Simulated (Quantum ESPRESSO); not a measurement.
# Carriers in Mg3PN (invented, antiperovskite type), part 4 of 5

How do electrons and holes move in Mg3PN (invented, antiperovskite type)? Find the band edges, their curvature and the transport coefficients against doping.

Quantum ESPRESSO 7.5; DFT LDA, scalar-relativistic, plane waves, PseudoDojo norm-conserving pseudopotentials.

So far, gap on the ground-state mesh (eV): step 2 (a first look on a coarse mesh) 1.27; step 3 (relaxing the structure) 1.69. The relaxed cell has a = 4.110 Å (conventional setting).

## (5) Band mesh and path

Transport needs the bands over the whole zone. They are solved at fixed density on 12×12×12 points, with empty bands.

Contents of nscf.in:

```
 &control
  verbosity = 'high'
    calculation='nscf',
    prefix='x',
    outdir='./tmp',
    pseudo_dir='./pseudo',
 /
 &system
  nbnd = 31
    ibrav=0,
    nat=5,
    ntyp=3,
    ecutwfc=84.0,
    occupations='fixed',
 /
 &electrons
  diago_full_acc = .true.
  diago_thr_init = 1.0d-9
    conv_thr=1.0d-12,
    mixing_beta=0.7,
    electron_maxstep=100,
 /
ATOMIC_SPECIES
 P      30.9738  P.upf
 N      14.0070  N.upf
 Mg     24.3050  Mg.upf
CELL_PARAMETERS angstrom
     4.109549730    0.000000000    0.000000000
     0.000000000    4.109549730    0.000000000
     0.000000000    0.000000000    4.109549730
ATOMIC_POSITIONS crystal
 P      0.000000000   0.000000000   0.000000000
 N      0.500000000   0.500000000   0.500000000
 Mg     0.500000000   0.500000000   0.000000000
 Mg     0.500000000   0.000000000   0.500000000
 Mg     0.000000000   0.500000000   0.500000000
K_POINTS automatic
 12 12 12 0 0 0
```

Command:

```sh
OMP_NUM_THREADS=1 mpirun -n 4 pw.x -nk 4 -in nscf.in > nscf.out
```

Output:

```text
[banner, memory and clock lines left out]
Program PWSCF v.7.5

     Atomic positions and unit cell read from directory:
     ./tmp/x.save/

     Message from routine setup:
     using ibrav=0 with symmetry is DISCOURAGED, use correct ibrav instead

     G-vector sticks info

     bravais-lattice index     =            0
     lattice parameter (alat)  =       7.7659  a.u.
     unit-cell volume          =     468.3595 (a.u.)^3
     number of atoms/cell      =            5
     number of atomic types    =            3
     number of electrons       =        40.00
     number of Kohn-Sham states=           31
     kinetic-energy cutoff     =      84.0000  Ry
     charge density cutoff     =     336.0000  Ry
     Exchange-correlation= SLA  PW   NOGX NOGC
                           (   1   4   0   0   0   0   0)

     celldm(1)=   7.765923  celldm(2)=   0.000000  celldm(3)=   0.000000
     celldm(4)=   0.000000  celldm(5)=   0.000000  celldm(6)=   0.000000

     crystal axes: (cart. coord. in units of alat)
               a(1) = (   1.000000   0.000000   0.000000 )
               a(2) = (   0.000000   1.000000   0.000000 )
               a(3) = (   0.000000   0.000000   1.000000 )

     reciprocal axes: (cart. coord. in units 2 pi/alat)
               b(1) = (  1.000000  0.000000  0.000000 )
               b(2) = (  0.000000  1.000000  0.000000 )
               b(3) = (  0.000000  0.000000  1.000000 )

     PseudoPot. # 1 for P  read from file:
     ./pseudo/P.upf
     Pseudo is Norm-conserving + core correction, Zval =  5.0
     Using radial grid of 1298 points,  6 beta functions with:
                l(1) =   0
                l(2) =   0
                l(3) =   1
                l(4) =   1
                l(5) =   2
                l(6) =   2

     PseudoPot. # 2 for N  read from file:
     ./pseudo/N.upf
     Pseudo is Norm-conserving + core correction, Zval =  5.0
     Using radial grid of 1058 points,  4 beta functions with:
                l(1) =   0
                l(2) =   0
                l(3) =   1
                l(4) =   1

     PseudoPot. # 3 for Mg read from file:
     ./pseudo/Mg.upf
     Pseudo is Norm-conserving, Zval = 10.0
     Using radial grid of 1510 points,  4 beta functions with:
                l(1) =   0
                l(2) =   0
                l(3) =   1
                l(4) =   1

     atomic species   valence    mass     pseudopotential
     P                 5.00    30.97380     P ( 1.00)
     N                 5.00    14.00700     N ( 1.00)
     Mg               10.00    24.30500     Mg( 1.00)

     48 Sym. Ops., with inversion, found

   Cartesian axes

     site n.     atom                  positions (alat units)
         1        P      tau(   1) = (   0.0000000   0.0000000   0.0000000  )
         2        N      tau(   2) = (   0.5000000   0.5000000   0.5000000  )
         3        Mg     tau(   3) = (   0.5000000   0.5000000   0.0000000  )
         4        Mg     tau(   4) = (   0.5000000   0.0000000   0.5000000  )
         5        Mg     tau(   5) = (   0.0000000   0.5000000   0.5000000  )

   Crystallographic axes

     site n.     atom                  positions (cryst. coord.)
         1        P      tau(   1) = (  0.0000000  0.0000000  0.0000000  )
         2        N      tau(   2) = (  0.5000000  0.5000000  0.5000000  )
         3        Mg     tau(   3) = (  0.5000000  0.5000000  0.0000000  )
         4        Mg     tau(   4) = (  0.5000000  0.0000000  0.5000000  )
         5        Mg     tau(   5) = (  0.0000000  0.5000000  0.5000000  )

     number of k points=    84
                       cart. coord. in units 2pi/alat
        k(    1) = (   0.0000000   0.0000000   0.0000000), wk =   0.0011574
        k(    2) = (   0.0000000   0.0000000   0.0833333), wk =   0.0069444
        k(    3) = (   0.0000000   0.0000000   0.1666667), wk =   0.0069444
        k(    4) = (   0.0000000   0.0000000   0.2500000), wk =   0.0069444
        k(    5) = (   0.0000000   0.0000000   0.3333333), wk =   0.0069444
        k(    6) = (   0.0000000   0.0000000   0.4166667), wk =   0.0069444
        [...]

                       cryst. coord.
        k(    1) = (   0.0000000   0.0000000   0.0000000), wk =   0.0011574
        k(    2) = (   0.0000000   0.0000000   0.0833333), wk =   0.0069444
        k(    3) = (   0.0000000   0.0000000   0.1666667), wk =   0.0069444
        k(    4) = (   0.0000000   0.0000000   0.2500000), wk =   0.0069444
        k(    5) = (   0.0000000   0.0000000   0.3333333), wk =   0.0069444
        k(    6) = (   0.0000000   0.0000000   0.4166667), wk =   0.0069444
        [...]

     Dense  grid:    48693 G-vectors     FFT dimensions: (  45,  45,  45)

     Dynamical RAM for                 wfc:       2.88 MB

     Dynamical RAM for     wfc (w. buffer):       2.88 MB

     Dynamical RAM for           str. fact:       2.23 MB

     Dynamical RAM for           local pot:       0.00 MB

     Dynamical RAM for          nlocal pot:       4.65 MB

     Dynamical RAM for                qrad:       4.41 MB

     Dynamical RAM for          rho,v,vnew:       4.31 MB

     Dynamical RAM for           G-vectors:       3.16 MB

     Dynamical RAM for          h,s,v(r/c):       0.18 MB

     Dynamical RAM for          <psi|beta>:       0.02 MB

     Dynamical RAM for                 psi:       5.76 MB

     Dynamical RAM for                hpsi:       5.76 MB

     Dynamical RAM for      wfcinit/wfcrot:       5.78 MB

     The potential is recalculated from file :
     ./tmp/x.save/charge-density

     Starting wfcs are   23 randomized atomic wfcs +    8 random wfcs

     Band Structure Calculation
     Davidson diagonalization with overlap

     Computing kpt #:     1  of    21 on this pool

     Computing kpt #:     2  of    21 on this pool

     Computing kpt #:     3  of    21 on this pool

     Computing kpt #:     4  of    21 on this pool

     Computing kpt #:     5  of    21 on this pool

     Computing kpt #:     6  of    21 on this pool

     Computing kpt #:     7  of    21 on this pool

     Computing kpt #:     8  of    21 on this pool

     Computing kpt #:     9  of    21 on this pool

     Computing kpt #:    10  of    21 on this pool

     Computing kpt #:    11  of    21 on this pool

     Computing kpt #:    12  of    21 on this pool

     Computing kpt #:    13  of    21 on this pool

     Computing kpt #:    14  of    21 on this pool

     Computing kpt #:    15  of    21 on this pool

     Computing kpt #:    16  of    21 on this pool

     Computing kpt #:    17  of    21 on this pool

     Computing kpt #:    18  of    21 on this pool

     Computing kpt #:    19  of    21 on this pool

     Computing kpt #:    20  of    21 on this pool

     Computing kpt #:    21  of    21 on this pool

     ethr =  1.00E-09,  avg # of iterations = 29.7

     End of band structure calculation

          k = 0.0000 0.0000 0.0000 (  6043 PWs)   bands (ev):

   -66.0964 -66.0839 -66.0839 -33.5946 -33.5946 -33.5946 -33.5773 -33.5773
   -33.5773 -33.4364 -33.4364 -33.4364  -5.6994  -1.4175   4.5761   4.5761
     4.5761   8.1748   8.1748   8.1748   9.8687   9.8687  10.3116  15.0782
    15.0782  15.0782  17.7252  17.7252  17.7252  18.4413  18.4413

          k = 0.0000 0.0000 0.0833 (  6087 PWs)   bands (ev):

   -66.0962 -66.0841 -66.0839 -33.5942 -33.5942 -33.5942 -33.5775 -33.5775
   -33.5774 -33.4370 -33.4366 -33.4366  -5.6777  -1.4232   4.5045   4.6067
     4.6067   7.7488   8.1193   8.1193   9.9189  10.1355  10.7249  14.9057
    14.9057  15.1372  17.3200  18.0302  18.0302  18.2759  18.3019

          k = 0.0000 0.0000 0.1667 (  6083 PWs)   bands (ev):

   -66.0956 -66.0846 -66.0839 -33.5931 -33.5930 -33.5930 -33.5780 -33.5780
   -33.5775 -33.4385 -33.4372 -33.4372  -5.6167  -1.4421   4.3396   4.6955
     4.6955   6.9975   7.9615   7.9615  10.0651  10.5751  11.7483  14.5894
    14.5894  15.3138  16.4939  17.7070  17.7070  17.8462  19.0578

          k = 0.0000 0.0000 0.2500 (  6091 PWs)   bands (ev):

   -66.0948 -66.0855 -66.0839 -33.5916 -33.5913 -33.5913 -33.5789 -33.5789
   -33.5777 -33.4407 -33.4380 -33.4380  -5.5295  -1.4771   4.1847   4.8315
     4.8315   6.2544   7.7287   7.7287  10.2924  11.1161  13.0042  14.3401
    14.3401  15.6066  15.6222  17.1665  17.1665  17.2874  19.7690

     [... levels at further points cut ...]
          k =-0.5000-0.5000-0.5000 (  6008 PWs)   bands (ev):

   -66.0880 -66.0880 -66.0880 -33.6097 -33.6097 -33.6097 -33.5564 -33.5564
   -33.5564 -33.5119 -33.4115 -33.4115  -4.9119  -0.4242   4.0459   4.0459
     4.0459   4.8516   4.8516   4.8516  12.5526  12.5526  12.5526  16.5137
    16.7962  16.7962  16.7962  20.0497  20.0497  20.5567  22.2065

     highest occupied, lowest unoccupied level (ev):     8.1748    9.8687

     XML data file, pseudopotentials, collected wavefunctions
```

Wall time 32 s (4 MPI ranks of Arm Neoverse V1, shared host); peak memory 0.08 GiB.

This step gave:

```
gap on the band mesh : 1.694 eV
```

## (6) Bands along a path

The levels are followed along a path through the zone.

A path through the symmetry points, for the eye.

bands.in, as its differences from nscf.in of step 5:

```diff
@@ -2,3 +2,3 @@
   verbosity = 'high'
-    calculation='nscf',
+    calculation='bands',
     prefix='x',
@@ -36,3 +36,12 @@
  Mg     0.000000000   0.500000000   0.500000000
-K_POINTS automatic
- 12 12 12 0 0 0
+K_POINTS crystal
+ 50
+   0.000000000  0.000000000  0.000000000 1
+   0.000000000  0.062500000  0.000000000 1
+   0.000000000  0.125000000  0.000000000 1
+   0.000000000  0.187500000  0.000000000 1
+   0.000000000  0.250000000  0.000000000 1
+   0.000000000  0.312500000  0.000000000 1
+   0.000000000  0.375000000  0.000000000 1
+   0.000000000  0.437500000  0.000000000 1
+      [... 42 more points cut here ...]
```

Command:

```sh
OMP_NUM_THREADS=1 mpirun -n 4 pw.x -nk 4 -in bands.in > bands.out
```

Output:

```text
[banner, memory and clock lines left out]
Program PWSCF v.7.5

     Atomic positions and unit cell read from directory:
     ./tmp/x.save/

     Message from routine setup:
     using ibrav=0 with symmetry is DISCOURAGED, use correct ibrav instead

     G-vector sticks info

     bravais-lattice index     =            0
     lattice parameter (alat)  =       7.7659  a.u.
     unit-cell volume          =     468.3595 (a.u.)^3
     number of atoms/cell      =            5
     number of atomic types    =            3
     number of electrons       =        40.00
     number of Kohn-Sham states=           31
     kinetic-energy cutoff     =      84.0000  Ry
     charge density cutoff     =     336.0000  Ry
     Exchange-correlation= SLA  PW   NOGX NOGC
                           (   1   4   0   0   0   0   0)

     celldm(1)=   7.765923  celldm(2)=   0.000000  celldm(3)=   0.000000
     celldm(4)=   0.000000  celldm(5)=   0.000000  celldm(6)=   0.000000

     crystal axes: (cart. coord. in units of alat)
               a(1) = (   1.000000   0.000000   0.000000 )
               a(2) = (   0.000000   1.000000   0.000000 )
               a(3) = (   0.000000   0.000000   1.000000 )

     reciprocal axes: (cart. coord. in units 2 pi/alat)
               b(1) = (  1.000000  0.000000  0.000000 )
               b(2) = (  0.000000  1.000000  0.000000 )
               b(3) = (  0.000000  0.000000  1.000000 )

     PseudoPot. # 1 for P  read from file:
     ./pseudo/P.upf
     Pseudo is Norm-conserving + core correction, Zval =  5.0
     Using radial grid of 1298 points,  6 beta functions with:
                l(1) =   0
                l(2) =   0
                l(3) =   1
                l(4) =   1
                l(5) =   2
                l(6) =   2

     PseudoPot. # 2 for N  read from file:
     ./pseudo/N.upf
     Pseudo is Norm-conserving + core correction, Zval =  5.0
     Using radial grid of 1058 points,  4 beta functions with:
                l(1) =   0
                l(2) =   0
                l(3) =   1
                l(4) =   1

     PseudoPot. # 3 for Mg read from file:
     ./pseudo/Mg.upf
     Pseudo is Norm-conserving, Zval = 10.0
     Using radial grid of 1510 points,  4 beta functions with:
                l(1) =   0
                l(2) =   0
                l(3) =   1
                l(4) =   1

     atomic species   valence    mass     pseudopotential
     P                 5.00    30.97380     P ( 1.00)
     N                 5.00    14.00700     N ( 1.00)
     Mg               10.00    24.30500     Mg( 1.00)

     48 Sym. Ops., with inversion, found

   Cartesian axes

     site n.     atom                  positions (alat units)
         1        P      tau(   1) = (   0.0000000   0.0000000   0.0000000  )
         2        N      tau(   2) = (   0.5000000   0.5000000   0.5000000  )
         3        Mg     tau(   3) = (   0.5000000   0.5000000   0.0000000  )
         4        Mg     tau(   4) = (   0.5000000   0.0000000   0.5000000  )
         5        Mg     tau(   5) = (   0.0000000   0.5000000   0.5000000  )

   Crystallographic axes

     site n.     atom                  positions (cryst. coord.)
         1        P      tau(   1) = (  0.0000000  0.0000000  0.0000000  )
         2        N      tau(   2) = (  0.5000000  0.5000000  0.5000000  )
         3        Mg     tau(   3) = (  0.5000000  0.5000000  0.0000000  )
         4        Mg     tau(   4) = (  0.5000000  0.0000000  0.5000000  )
         5        Mg     tau(   5) = (  0.0000000  0.5000000  0.5000000  )

     number of k points=    50
                       cart. coord. in units 2pi/alat
        k(    1) = (   0.0000000   0.0000000   0.0000000), wk =   0.0400000
        k(    2) = (   0.0000000   0.0625000   0.0000000), wk =   0.0400000
        k(    3) = (   0.0000000   0.1250000   0.0000000), wk =   0.0400000
        k(    4) = (   0.0000000   0.1875000   0.0000000), wk =   0.0400000
        k(    5) = (   0.0000000   0.2500000   0.0000000), wk =   0.0400000
        k(    6) = (   0.0000000   0.3125000   0.0000000), wk =   0.0400000
        [...]

                       cryst. coord.
        k(    1) = (   0.0000000   0.0000000   0.0000000), wk =   0.0400000
        k(    2) = (   0.0000000   0.0625000   0.0000000), wk =   0.0400000
        k(    3) = (   0.0000000   0.1250000   0.0000000), wk =   0.0400000
        k(    4) = (   0.0000000   0.1875000   0.0000000), wk =   0.0400000
        k(    5) = (   0.0000000   0.2500000   0.0000000), wk =   0.0400000
        k(    6) = (   0.0000000   0.3125000   0.0000000), wk =   0.0400000
        [...]

     Dense  grid:    48693 G-vectors     FFT dimensions: (  45,  45,  45)

     Dynamical RAM for                 wfc:       2.88 MB

     Dynamical RAM for     wfc (w. buffer):       2.88 MB

     Dynamical RAM for           str. fact:       2.23 MB

     Dynamical RAM for           local pot:       0.00 MB

     Dynamical RAM for          nlocal pot:       4.65 MB

     Dynamical RAM for                qrad:       4.41 MB

     Dynamical RAM for          rho,v,vnew:       4.31 MB

     Dynamical RAM for           G-vectors:       3.16 MB

     Dynamical RAM for          h,s,v(r/c):       0.18 MB

     Dynamical RAM for          <psi|beta>:       0.02 MB

     Dynamical RAM for                 psi:       5.76 MB

     Dynamical RAM for                hpsi:       5.76 MB

     Dynamical RAM for      wfcinit/wfcrot:       5.78 MB

     The potential is recalculated from file :
     ./tmp/x.save/charge-density

     Starting wfcs are   23 randomized atomic wfcs +    8 random wfcs

     Band Structure Calculation
     Davidson diagonalization with overlap

     Computing kpt #:     1  of    13 on this pool

     Computing kpt #:     2  of    13 on this pool

     Computing kpt #:     3  of    13 on this pool

     Computing kpt #:     4  of    13 on this pool

     Computing kpt #:     5  of    13 on this pool

     Computing kpt #:     6  of    13 on this pool

     Computing kpt #:     7  of    13 on this pool

     Computing kpt #:     8  of    13 on this pool

     Computing kpt #:     9  of    13 on this pool

     Computing kpt #:    10  of    13 on this pool

     Computing kpt #:    11  of    13 on this pool

     Computing kpt #:    12  of    13 on this pool

     Computing kpt #:    13  of    13 on this pool

     ethr =  1.00E-09,  avg # of iterations = 27.8

     End of band structure calculation

          k = 0.0000 0.0000 0.0000 (  6043 PWs)   bands (ev):

   -66.0964 -66.0839 -66.0839 -33.5946 -33.5946 -33.5946 -33.5773 -33.5773
   -33.5773 -33.4364 -33.4364 -33.4364  -5.6994  -1.4175   4.5761   4.5761
     4.5761   8.1748   8.1748   8.1748   9.8687   9.8687  10.3116  15.0782
    15.0782  15.0782  17.7252  17.7252  17.7252  18.4413  18.4413

          k = 0.0000 0.0625 0.0000 (  6075 PWs)   bands (ev):

   -66.0962 -66.0840 -66.0839 -33.5943 -33.5943 -33.5943 -33.5774 -33.5774
   -33.5774 -33.4367 -33.4365 -33.4365  -5.6871  -1.4206   4.5346   4.5934
     4.5934   7.9123   8.1434   8.1434   9.8970  10.0424  10.5445  14.9746
    14.9746  15.1114  17.4836  17.9230  17.9230  18.3393  18.3393

          k = 0.0000 0.1250 0.0000 (  6095 PWs)   bands (ev):

   -66.0959 -66.0843 -66.0839 -33.5937 -33.5937 -33.5937 -33.5777 -33.5777
   -33.5774 -33.4376 -33.4369 -33.4369  -5.6515  -1.4307   4.4275   4.6443
     4.6443   7.3815   8.0520   8.0520   9.9806  10.3403  11.1924  14.7476
    14.7476  15.2108  16.9277  17.9525  17.9525  18.0861  18.5668

          k = 0.0000 0.1875 0.0000 (  6103 PWs)   bands (ev):

   -66.0954 -66.0848 -66.0839 -33.5928 -33.5926 -33.5926 -33.5782 -33.5782
   -33.5776 -33.4390 -33.4374 -33.4374  -5.5967  -1.4493   4.2959   4.7257
     4.7257   6.8065   7.9088   7.9088  10.1152  10.7032  12.0477  14.5168
    14.5168  15.3761  16.2725  17.5726  17.5726  17.7130  19.3361

     [... levels at further points cut ...]
          k = 0.5000 0.5000 0.0000 (  6088 PWs)   bands (ev):

   -66.0880 -66.0880 -66.0880 -33.6098 -33.5832 -33.5832 -33.5822 -33.5822
   -33.5564 -33.4786 -33.4435 -33.4115  -5.1078  -0.8930   2.6987   2.6987
     5.3845   7.2442   7.2442   7.7309   9.9986  10.8070  12.3019  12.3019
    16.7729  16.7729  17.6985  17.6985  19.1416  19.5761  20.0108

     XML data file, pseudopotentials, collected wavefunctions
```

Wall time 19 s (4 MPI ranks); peak memory 0.08 GiB; 77 s of CPU time.

The electronic bands at the labelled points (eV, zero at the Fermi or highest occupied level of the dense run; v1 is the highest filled band, c1 the lowest empty one):

| point | v4 | v3 | v2 | v1 | c1 | c2 | c3 | c4 |
| --- | --- | --- | --- | --- | --- | --- | --- | --- |
| Γ | -3.60 | 0.00 | 0.00 | 0.00 | 1.69 | 1.69 | 2.14 | 6.90 |
| X | -2.98 | -2.98 | -1.00 | -1.00 | 2.75 | 4.14 | 5.91 | 5.99 |
| M | -2.79 | -0.93 | -0.93 | -0.44 | 1.82 | 2.63 | 4.13 | 4.13 |
| Γ | -3.60 | 0.00 | 0.00 | 0.00 | 1.69 | 1.69 | 2.14 | 6.90 |
| R | -4.13 | -3.32 | -3.32 | -3.32 | 4.38 | 4.38 | 4.38 | 8.34 |
| X | -2.98 | -2.98 | -1.00 | -1.00 | 2.75 | 4.14 | 5.91 | 5.99 |
| jump to R | -4.13 | -3.32 | -3.32 | -3.32 | 4.38 | 4.38 | 4.38 | 8.34 |
| M | -2.79 | -0.93 | -0.93 | -0.44 | 1.82 | 2.63 | 4.13 | 4.13 |

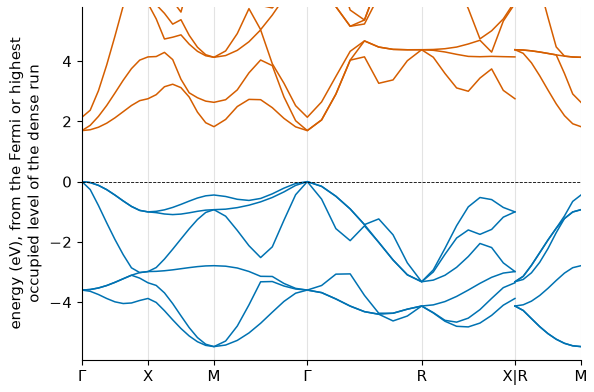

Electronic bands along the path; lines of filled and empty bands in two colours.

The path shows a direct gap of 1.69 eV (valence top at Γ, conduction bottom at Γ).

(Continued in part 5 of 5.)

[Launcher and loader lines and one remark on files are left out of these logs.]

[Logs are printed without paths, hosts, clocks, repeated set-up lines and the standing remarks that a program may print on its own settings, such as how far it seeks lower states.]

[Hosts, paths, dates, database ids (printed as entryN), source tags and the programs' standing remarks are cut or masked in the printed files.]
